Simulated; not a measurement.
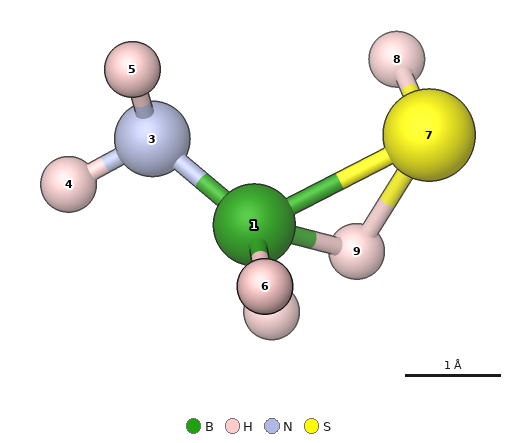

**Figure 1.** The input geometry (ball-and-stick view, seen at a tilt; atoms are numbered from 1 in the order of the input). Bond lengths as drawn: B–H 1.23 to 1.43 Å, B–N 1.47 Å, B–S 2.07 Å, H–N 1.03 Å and H–S 1.37 to 1.65 Å.

## Molecular dynamics of BNH$_{6}$S (part 1 of 4)

System: BNH$_{6}$S.
Method: RKS PBE/def2-SVP.

It belongs to a series of runs on one base structure; here: dynamics from the highest image of the converged band. Figures and captions count atoms from 1; the log counts them from 0 in places.

Input:
```yaml
crystal:
  periodic: [false, false, false]
  atoms:
    - { symbol: B, position_ang: [0.091506, 0.291572, 0.113785] }
    - { symbol: H, position_ang: [0.016747, -0.494, 1.176634] }
    - { symbol: "N", position_ang: [1.451213, 0.198204, -0.438247] }
    - { symbol: H, position_ang: [1.736576, -0.758846, -0.673281] }
    - { symbol: H, position_ang: [1.57906, 0.771578, -1.279988] }
    - { symbol: H, position_ang: [-0.993028, 0.114236, -0.42794] }
    - { symbol: S, position_ang: [-0.203752, 2.124779, 1.031094] }
    - { symbol: H, position_ang: [1.09981, 2.267318, 1.412879] }
    - { symbol: H, position_ang: [-0.073532, 0.550358, 1.508164] }
basis:
  gaussian: { orbitals: def2-SVP }
hamiltonian:
  xc: pbe
md:
  timestep: 0.5
  n_steps: 200
  ensemble: nve
  temperature: 100.0
  initial_velocities: maxwell_boltzmann
  seed: 9734
```

Launched with:
```bash
dft run input.yaml --threads 1 --pin off --max-ram 2048MiB --backend cpu --events-out ev --progress --plain --runs-dir out
```

Log:
```
Engine: dft, aarch64-unknown-linux-gnu
Functional definition: PBE
  parameter kappa = 0.804
  parameter beta = 0.06672455060314922
  exchange = pbe_x(kappa = kappa, mu = beta*pi^2/3)
  correlation = pbe_c(beta = beta)
879 factors; their error is unknown
mean field evaluation 1: about -13077.6532 eV, gradient 6.0e1 eV
mean field evaluation 2: about -13007.9922 eV, gradient 1.4e2 eV
mean field evaluation 4: about -13085.5178 eV, gradient 1.4e1 eV
mean field evaluation 8: about -13086.0280 eV, gradient 8.8e-2 eV
mean field evaluation 16: about -13085.9871 eV, gradient 1.4e-5 eV
mean field -13085.98710909 eV, -480.9011562585 hartree, gradient 1.4e-5 eV, S^2 0.000000; 0 other end points of the search recorded, 0 dependent functions left out
the calculation of the forces begins
reference -13085.98714046 eV, -480.9011574114 hartree; 17, 17 occupied and 59, 59 virtual orbitals, 879 factors
md step     0: t =     0.00 fs  T =   100.0 K  F+E_penalty+E_count = -13085.98710909 eV  E_kin = 0.090482 eV  conserved = -13085.89662709 eV  (26 SCF iters)
these checks for a lower state are left out or cut short: starts, cluster_reference, orbital_swaps, neighbouring_geometries, increment
879 factors; their error is unknown
mean field -13085.98469875 eV, -480.9010676800 hartree, gradient 8.9e-6 eV, S^2 0.000000; 0 other end points of the search recorded, 0 dependent functions left out
the calculation of the forces begins
reference -13085.98473008 eV, -480.9010688312 hartree; 17, 17 occupied and 59, 59 virtual orbitals, 879 factors
md step     1: t =     0.50 fs  T =    97.4 K  F+E_penalty+E_count = -13085.98469875 eV  E_kin = 0.088109 eV  conserved = -13085.89658996 eV  (30 SCF iters)
[... from here on the SCF iterations and repeated set-up lines of each step are left out, up to the last step ...]
md step     2: t =     1.00 fs  T =    90.5 K  F+E_penalty+E_count = -13085.97833221 eV  E_kin = 0.081866 eV  conserved = -13085.89646609 eV  (30 SCF iters)
md step     3: t =     1.50 fs  T =    81.4 K  F+E_penalty+E_count = -13085.96997921 eV  E_kin = 0.073675 eV  conserved = -13085.89630400 eV  (31 SCF iters)
md step     4: t =     2.00 fs  T =    72.9 K  F+E_penalty+E_count = -13085.96217714 eV  E_kin = 0.066002 eV  conserved = -13085.89617559 eV  (30 SCF iters)
md step     5: t =     2.50 fs  T =    67.2 K  F+E_penalty+E_count = -13085.95692624 eV  E_kin = 0.060788 eV  conserved = -13085.89613850 eV  (30 SCF iters)
md step     6: t =     3.00 fs  T =    64.8 K  F+E_penalty+E_count = -13085.95481320 eV  E_kin = 0.058611 eV  conserved = -13085.89620195 eV  (30 SCF iters)
md step     7: t =     3.50 fs  T =    64.7 K  F+E_penalty+E_count = -13085.95486897 eV  E_kin = 0.058546 eV  conserved = -13085.89632279 eV  (31 SCF iters)
md step     8: t =     4.00 fs  T =    65.0 K  F+E_penalty+E_count = -13085.95522017 eV  E_kin = 0.058786 eV  conserved = -13085.89643450 eV  (31 SCF iters)
md step     9: t =     4.50 fs  T =    63.7 K  F+E_penalty+E_count = -13085.95410793 eV  E_kin = 0.057623 eV  conserved = -13085.89648491 eV  (30 SCF iters)
md step    10: t =     5.00 fs  T =    60.0 K  F+E_penalty+E_count = -13085.95070402 eV  E_kin = 0.054246 eV  conserved = -13085.89645803 eV  (30 SCF iters)
md step    11: t =     5.50 fs  T =    54.2 K  F+E_penalty+E_count = -13085.94538143 eV  E_kin = 0.049009 eV  conserved = -13085.89637271 eV  (30 SCF iters)
md step    12: t =     6.00 fs  T =    47.7 K  F+E_penalty+E_count = -13085.93943929 eV  E_kin = 0.043171 eV  conserved = -13085.89626786 eV  (30 SCF iters)
md step    13: t =     6.50 fs  T =    42.3 K  F+E_penalty+E_count = -13085.93450053 eV  E_kin = 0.038315 eV  conserved = -13085.89618522 eV  (31 SCF iters)
md step    14: t =     7.00 fs  T =    39.5 K  F+E_penalty+E_count = -13085.93185223 eV  E_kin = 0.035697 eV  conserved = -13085.89615569 eV  (31 SCF iters)
md step    15: t =     7.50 fs  T =    39.5 K  F+E_penalty+E_count = -13085.93195284 eV  E_kin = 0.035762 eV  conserved = -13085.89619068 eV  (30 SCF iters)
md step    16: t =     8.00 fs  T =    42.0 K  F+E_penalty+E_count = -13085.93424979 eV  E_kin = 0.037971 eV  conserved = -13085.89627902 eV  (31 SCF iters)
md step    17: t =     8.50 fs  T =    45.3 K  F+E_penalty+E_count = -13085.93735888 eV  E_kin = 0.040969 eV  conserved = -13085.89638969 eV  (28 SCF iters)
md step    18: t =     9.00 fs  T =    47.6 K  F+E_penalty+E_count = -13085.93956032 eV  E_kin = 0.043080 eV  conserved = -13085.89647996 eV  (31 SCF iters)
md step    19: t =     9.50 fs  T =    47.5 K  F+E_penalty+E_count = -13085.93947359 eV  E_kin = 0.042964 eV  conserved = -13085.89650918 eV  (30 SCF iters)
md step    20: t =    10.00 fs  T =    44.5 K  F+E_penalty+E_count = -13085.93668812 eV  E_kin = 0.040232 eV  conserved = -13085.89645607 eV  (30 SCF iters)
md step    21: t =    10.50 fs  T =    39.5 K  F+E_penalty+E_count = -13085.93207632 eV  E_kin = 0.035742 eV  conserved = -13085.89633436 eV  (31 SCF iters)
md step    22: t =    11.00 fs  T =    34.7 K  F+E_penalty+E_count = -13085.92755717 eV  E_kin = 0.031362 eV  conserved = -13085.89619543 eV  (31 SCF iters)
md step    23: t =    11.50 fs  T =    32.3 K  F+E_penalty+E_count = -13085.92528978 eV  E_kin = 0.029182 eV  conserved = -13085.89610806 eV  (31 SCF iters)
md step    24: t =    12.00 fs  T =    33.7 K  F+E_penalty+E_count = -13085.92661998 eV  E_kin = 0.030500 eV  conserved = -13085.89612044 eV  (22 SCF iters)
md step    25: t =    12.50 fs  T =    38.8 K  F+E_penalty+E_count = -13085.93135132 eV  E_kin = 0.035122 eV  conserved = -13085.89622937 eV  (31 SCF iters)
md step    26: t =    13.00 fs  T =    45.8 K  F+E_penalty+E_count = -13085.93779387 eV  E_kin = 0.041412 eV  conserved = -13085.89638177 eV  (31 SCF iters)
md step    27: t =    13.50 fs  T =    52.0 K  F+E_penalty+E_count = -13085.94356950 eV  E_kin = 0.047062 eV  conserved = -13085.89650723 eV  (31 SCF iters)
md step    28: t =    14.00 fs  T =    55.4 K  F+E_penalty+E_count = -13085.94669191 eV  E_kin = 0.050136 eV  conserved = -13085.89655609 eV  (31 SCF iters)
md step    29: t =    14.50 fs  T =    55.1 K  F+E_penalty+E_count = -13085.94634695 eV  E_kin = 0.049828 eV  conserved = -13085.89651851 eV  (31 SCF iters)
md step    30: t =    15.00 fs  T =    51.6 K  F+E_penalty+E_count = -13085.94306886 eV  E_kin = 0.046649 eV  conserved = -13085.89642027 eV  (31 SCF iters)
md step    31: t =    15.50 fs  T =    46.5 K  F+E_penalty+E_count = -13085.93835903 eV  E_kin = 0.042054 eV  conserved = -13085.89630513 eV  (31 SCF iters)
md step    32: t =    16.00 fs  T =    41.8 K  F+E_penalty+E_count = -13085.93400609 eV  E_kin = 0.037790 eV  conserved = -13085.89621655 eV  (31 SCF iters)
md step    33: t =    16.50 fs  T =    38.9 K  F+E_penalty+E_count = -13085.93139940 eV  E_kin = 0.035216 eV  conserved = -13085.89618370 eV  (31 SCF iters)
md step    34: t =    17.00 fs  T =    38.5 K  F+E_penalty+E_count = -13085.93106199 eV  E_kin = 0.034848 eV  conserved = -13085.89621427 eV  (31 SCF iters)
md step    35: t =    17.50 fs  T =    40.0 K  F+E_penalty+E_count = -13085.93252354 eV  E_kin = 0.036230 eV  conserved = -13085.89629373 eV  (30 SCF iters)
md step    36: t =    18.00 fs  T =    42.2 K  F+E_penalty+E_count = -13085.93454798 eV  E_kin = 0.038157 eV  conserved = -13085.89639073 eV  (28 SCF iters)
md step    37: t =    18.50 fs  T =    43.3 K  F+E_penalty+E_count = -13085.93563630 eV  E_kin = 0.039171 eV  conserved = -13085.89646520 eV  (31 SCF iters)
md step    38: t =    19.00 fs  T =    42.2 K  F+E_penalty+E_count = -13085.93465931 eV  E_kin = 0.038178 eV  conserved = -13085.89648124 eV  (31 SCF iters)
md step    39: t =    19.50 fs  T =    38.7 K  F+E_penalty+E_count = -13085.93141456 eV  E_kin = 0.034993 eV  conserved = -13085.89642200 eV  (31 SCF iters)
md step    40: t =    20.00 fs  T =    33.8 K  F+E_penalty+E_count = -13085.92687211 eV  E_kin = 0.030569 eV  conserved = -13085.89630285 eV  (31 SCF iters)
md step    41: t =    20.50 fs  T =    29.6 K  F+E_penalty+E_count = -13085.92291479 eV  E_kin = 0.026742 eV  conserved = -13085.89617282 eV  (31 SCF iters)
md step    42: t =    21.00 fs  T =    28.2 K  F+E_penalty+E_count = -13085.92156762 eV  E_kin = 0.025472 eV  conserved = -13085.89609587 eV  (30 SCF iters)
md step    43: t =    21.50 fs  T =    30.8 K  F+E_penalty+E_count = -13085.92401667 eV  E_kin = 0.027901 eV  conserved = -13085.89611605 eV  (21 SCF iters)
md step    44: t =    22.00 fs  T =    37.3 K  F+E_penalty+E_count = -13085.92994332 eV  E_kin = 0.033714 eV  conserved = -13085.89622901 eV  (31 SCF iters)
md step    45: t =    22.50 fs  T =    45.5 K  F+E_penalty+E_count = -13085.93759275 eV  E_kin = 0.041210 eV  conserved = -13085.89638299 eV  (30 SCF iters)
md step    46: t =    23.00 fs  T =    53.1 K  F+E_penalty+E_count = -13085.94456081 eV  E_kin = 0.048052 eV  conserved = -13085.89650926 eV  (30 SCF iters)
md step    47: t =    23.50 fs  T =    57.8 K  F+E_penalty+E_count = -13085.94884872 eV  E_kin = 0.052290 eV  conserved = -13085.89655865 eV  (30 SCF iters)
md step    48: t =    24.00 fs  T =    58.7 K  F+E_penalty+E_count = -13085.94963396 eV  E_kin = 0.053113 eV  conserved = -13085.89652080 eV  (31 SCF iters)
md step    49: t =    24.50 fs  T =    56.4 K  F+E_penalty+E_count = -13085.94745109 eV  E_kin = 0.051030 eV  conserved = -13085.89642127 eV  (30 SCF iters)
md step    50: t =    25.00 fs  T =    52.5 K  F+E_penalty+E_count = -13085.94381385 eV  E_kin = 0.047510 eV  conserved = -13085.89630426 eV  (30 SCF iters)
md step    51: t =    25.50 fs  T =    49.0 K  F+E_penalty+E_count = -13085.94053072 eV  E_kin = 0.044317 eV  conserved = -13085.89621385 eV  (30 SCF iters)
md step    52: t =    26.00 fs  T =    47.3 K  F+E_penalty+E_count = -13085.93901043 eV  E_kin = 0.042831 eV  conserved = -13085.89617961 eV  (30 SCF iters)
md step    53: t =    26.50 fs  T =    48.2 K  F+E_penalty+E_count = -13085.93978887 eV  E_kin = 0.043579 eV  conserved = -13085.89620958 eV  (29 SCF iters)
md step    54: t =    27.00 fs  T =    51.0 K  F+E_penalty+E_count = -13085.94239709 eV  E_kin = 0.046107 eV  conserved = -13085.89629040 eV  (30 SCF iters)
md step    55: t =    27.50 fs  T =    54.4 K  F+E_penalty+E_count = -13085.94557553 eV  E_kin = 0.049184 eV  conserved = -13085.89639123 eV  (27 SCF iters)
md step    56: t =    28.00 fs  T =    56.7 K  F+E_penalty+E_count = -13085.94775909 eV  E_kin = 0.051285 eV  conserved = -13085.89647380 eV  (30 SCF iters)
md step    57: t =    28.50 fs  T =    56.6 K  F+E_penalty+E_count = -13085.94768828 eV  E_kin = 0.051186 eV  conserved = -13085.89650241 eV  (31 SCF iters)
md step    58: t =    29.00 fs  T =    53.6 K  F+E_penalty+E_count = -13085.94496417 eV  E_kin = 0.048506 eV  conserved = -13085.89645842 eV  (31 SCF iters)
md step    59: t =    29.50 fs  T =    48.6 K  F+E_penalty+E_count = -13085.94032197 eV  E_kin = 0.043969 eV  conserved = -13085.89635347 eV  (30 SCF iters)
md step    60: t =    30.00 fs  T =    43.3 K  F+E_penalty+E_count = -13085.93542719 eV  E_kin = 0.039195 eV  conserved = -13085.89623257 eV  (31 SCF iters)
md step    61: t =    30.50 fs  T =    39.8 K  F+E_penalty+E_count = -13085.93216649 eV  E_kin = 0.036009 eV  conserved = -13085.89615710 eV  (31 SCF iters)
md step    62: t =    31.00 fs  T =    39.3 K  F+E_penalty+E_count = -13085.93170652 eV  E_kin = 0.035536 eV  conserved = -13085.89617100 eV  (30 SCF iters)
md step    63: t =    31.50 fs  T =    41.5 K  F+E_penalty+E_count = -13085.93383227 eV  E_kin = 0.037561 eV  conserved = -13085.89627127 eV  (31 SCF iters)
md step    64: t =    32.00 fs  T =    44.9 K  F+E_penalty+E_count = -13085.93699739 eV  E_kin = 0.040590 eV  conserved = -13085.89640732 eV  (30 SCF iters)
md step    65: t =    32.50 fs  T =    47.1 K  F+E_penalty+E_count = -13085.93909339 eV  E_kin = 0.042583 eV  conserved = -13085.89651083 eV  (30 SCF iters)
md step    66: t =    33.00 fs  T =    46.4 K  F+E_penalty+E_count = -13085.93849546 eV  E_kin = 0.041962 eV  conserved = -13085.89653335 eV  (30 SCF iters)
md step    67: t =    33.50 fs  T =    42.4 K  F+E_penalty+E_count = -13085.93481849 eV  E_kin = 0.038351 eV  conserved = -13085.89646721 eV  (30 SCF iters)
md step    68: t =    34.00 fs  T =    36.2 K  F+E_penalty+E_count = -13085.92905496 eV  E_kin = 0.032713 eV  conserved = -13085.89634238 eV  (31 SCF iters)
md step    69: t =    34.50 fs  T =    29.7 K  F+E_penalty+E_count = -13085.92312479 eV  E_kin = 0.026916 eV  conserved = -13085.89620851 eV  (30 SCF iters)
md step    70: t =    35.00 fs  T =    25.4 K  F+E_penalty+E_count = -13085.91910795 eV  E_kin = 0.022994 eV  conserved = -13085.89611353 eV  (31 SCF iters)
md step    71: t =    35.50 fs  T =    24.8 K  F+E_penalty+E_count = -13085.91849063 eV  E_kin = 0.022403 eV  conserved = -13085.89608771 eV  (22 SCF iters)
md step    72: t =    36.00 fs  T =    28.2 K  F+E_penalty+E_count = -13085.92168108 eV  E_kin = 0.025544 eV  conserved = -13085.89613666 eV  (22 SCF iters)
md step    73: t =    36.50 fs  T =    35.0 K  F+E_penalty+E_count = -13085.92791549 eV  E_kin = 0.031673 eV  conserved = -13085.89624221 eV  (31 SCF iters)
md step    74: t =    37.00 fs  T =    43.3 K  F+E_penalty+E_count = -13085.93554293 eV  E_kin = 0.039174 eV  conserved = -13085.89636931 eV  (27 SCF iters)
md step    75: t =    37.50 fs  T =    51.0 K  F+E_penalty+E_count = -13085.94258261 eV  E_kin = 0.046107 eV  conserved = -13085.89647562 eV  (30 SCF iters)
md step    76: t =    38.00 fs  T =    56.2 K  F+E_penalty+E_count = -13085.94739494 eV  E_kin = 0.050872 eV  conserved = -13085.89652330 eV  (30 SCF iters)
md step    77: t =    38.50 fs  T =    58.3 K  F+E_penalty+E_count = -13085.94927189 eV  E_kin = 0.052779 eV  conserved = -13085.89649274 eV  (30 SCF iters)
md step    78: t =    39.00 fs  T =    57.8 K  F+E_penalty+E_count = -13085.94872540 eV  E_kin = 0.052330 eV  conserved = -13085.89639568 eV  (31 SCF iters)
md step    79: t =    39.50 fs  T =    56.4 K  F+E_penalty+E_count = -13085.94728333 eV  E_kin = 0.051006 eV  conserved = -13085.89627754 eV  (30 SCF iters)
md step    80: t =    40.00 fs  T =    55.9 K  F+E_penalty+E_count = -13085.94677434 eV  E_kin = 0.050574 eV  conserved = -13085.89620012 eV  (31 SCF iters)
md step    81: t =    40.50 fs  T =    57.7 K  F+E_penalty+E_count = -13085.94838161 eV  E_kin = 0.052174 eV  conserved = -13085.89620754 eV  (31 SCF iters)
md step    82: t =    41.00 fs  T =    61.5 K  F+E_penalty+E_count = -13085.95197882 eV  E_kin = 0.055682 eV  conserved = -13085.89629728 eV  (30 SCF iters)
md step    83: t =    41.50 fs  T =    66.0 K  F+E_penalty+E_count = -13085.95617353 eV  E_kin = 0.059753 eV  conserved = -13085.89642018 eV  (29 SCF iters)
md step    84: t =    42.00 fs  T =    69.1 K  F+E_penalty+E_count = -13085.95905465 eV  E_kin = 0.062544 eV  conserved = -13085.89651059 eV  (30 SCF iters)
md step    85: t =    42.50 fs  T =    69.3 K  F+E_penalty+E_count = -13085.95919603 eV  E_kin = 0.062672 eV  conserved = -13085.89652364 eV  (30 SCF iters)
md step    86: t =    43.00 fs  T =    66.2 K  F+E_penalty+E_count = -13085.95635437 eV  E_kin = 0.059899 eV  conserved = -13085.89645581 eV  (30 SCF iters)
md step    87: t =    43.50 fs  T =    61.0 K  F+E_penalty+E_count = -13085.95154578 eV  E_kin = 0.055206 eV  conserved = -13085.89633952 eV  (30 SCF iters)
md step    88: t =    44.00 fs  T =    55.6 K  F+E_penalty+E_count = -13085.94655677 eV  E_kin = 0.050333 eV  conserved = -13085.89622376 eV  (30 SCF iters)
md step    89: t =    44.50 fs  T =    52.0 K  F+E_penalty+E_count = -13085.94318434 eV  E_kin = 0.047032 eV  conserved = -13085.89615229 eV  (30 SCF iters)
md step    90: t =    45.00 fs  T =    51.3 K  F+E_penalty+E_count = -13085.94254856 eV  E_kin = 0.046400 eV  conserved = -13085.89614820 eV  (31 SCF iters)
md step    91: t =    45.50 fs  T =    53.6 K  F+E_penalty+E_count = -13085.94472075 eV  E_kin = 0.048511 eV  conserved = -13085.89620941 eV  (30 SCF iters)
md step    92: t =    46.00 fs  T =    58.0 K  F+E_penalty+E_count = -13085.94874848 eV  E_kin = 0.052436 eV  conserved = -13085.89631274 eV  (28 SCF iters)
md step    93: t =    46.50 fs  T =    62.6 K  F+E_penalty+E_count = -13085.95301941 eV  E_kin = 0.056597 eV  conserved = -13085.89642249 eV  (31 SCF iters)
md step    94: t =    47.00 fs  T =    65.6 K  F+E_penalty+E_count = -13085.95582950 eV  E_kin = 0.059329 eV  conserved = -13085.89650014 eV  (31 SCF iters)
md step    95: t =    47.50 fs  T =    65.7 K  F+E_penalty+E_count = -13085.95599624 eV  E_kin = 0.059482 eV  conserved = -13085.89651454 eV  (30 SCF iters)
md step    96: t =    48.00 fs  T =    62.9 K  F+E_penalty+E_count = -13085.95334303 eV  E_kin = 0.056889 eV  conserved = -13085.89645411 eV  (30 SCF iters)
md step    97: t =    48.50 fs  T =    58.0 K  F+E_penalty+E_count = -13085.94886138 eV  E_kin = 0.052524 eV  conserved = -13085.89633769 eV  (30 SCF iters)
md step    98: t =    49.00 fs  T =    53.2 K  F+E_penalty+E_count = -13085.94439471 eV  E_kin = 0.048180 eV  conserved = -13085.89621461 eV  (31 SCF iters)
md step    99: t =    49.50 fs  T =    50.5 K  F+E_penalty+E_count = -13085.94186351 eV  E_kin = 0.045718 eV  conserved = -13085.89614518 eV  (30 SCF iters)
md step   100: t =    50.00 fs  T =    51.0 K  F+E_penalty+E_count = -13085.94234265 eV  E_kin = 0.046176 eV  conserved = -13085.89616678 eV  (30 SCF iters)
md step   101: t =    50.50 fs  T =    54.4 K  F+E_penalty+E_count = -13085.94549971 eV  E_kin = 0.049231 eV  conserved = -13085.89626847 eV  (30 SCF iters)
md step   102: t =    51.00 fs  T =    59.0 K  F+E_penalty+E_count = -13085.94976634 eV  E_kin = 0.053371 eV  conserved = -13085.89639571 eV  (29 SCF iters)
md step   103: t =    51.50 fs  T =    62.6 K  F+E_penalty+E_count = -13085.95316789 eV  E_kin = 0.056685 eV  conserved = -13085.89648333 eV  (29 SCF iters)
md step   104: t =    52.00 fs  T =    63.9 K  F+E_penalty+E_count = -13085.95432140 eV  E_kin = 0.057829 eV  conserved = -13085.89649198 eV  (29 SCF iters)
md step   105: t =    52.50 fs  T =    62.6 K  F+E_penalty+E_count = -13085.95305165 eV  E_kin = 0.056627 eV  conserved = -13085.89642457 eV  (29 SCF iters)
md step   106: t =    53.00 fs  T =    59.7 K  F+E_penalty+E_count = -13085.95036259 eV  E_kin = 0.054044 eV  conserved = -13085.89631870 eV  (30 SCF iters)
```

Cost: the PBE/def2-SVP dynamics run behind this (9 atoms in its input) needed 6.6 min on one thread of Arm Neoverse V1, with a peak memory of 0.13 GiB. The host was shared with other jobs. The program was a development build.
